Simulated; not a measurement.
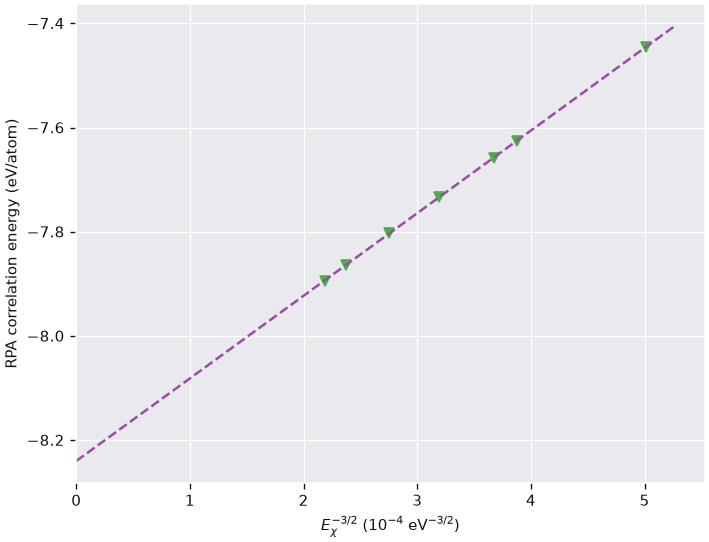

RPA correlation energy at response cutoffs from 158 to 275 eV.
- system: C (P-1, 2 atoms in the cell)
- method: RPA correlation and exact exchange on PBE orbitals, hand-made PAW set-dev; cutoff 820 eV, 73 empty bands, 2×2×2 k-mesh

### What is the value at infinite cutoff, and how much is still missing at the largest one?

About −8.24 eV per atom by a fit through all points (−8.27 from the last two alone), at the number of bands used. The largest cutoff gives −7.89, so about 350 meV per atom (4.2 %) is still missing. The error falls as the cutoff to the power −3/2, which is why the points lie on a line here.
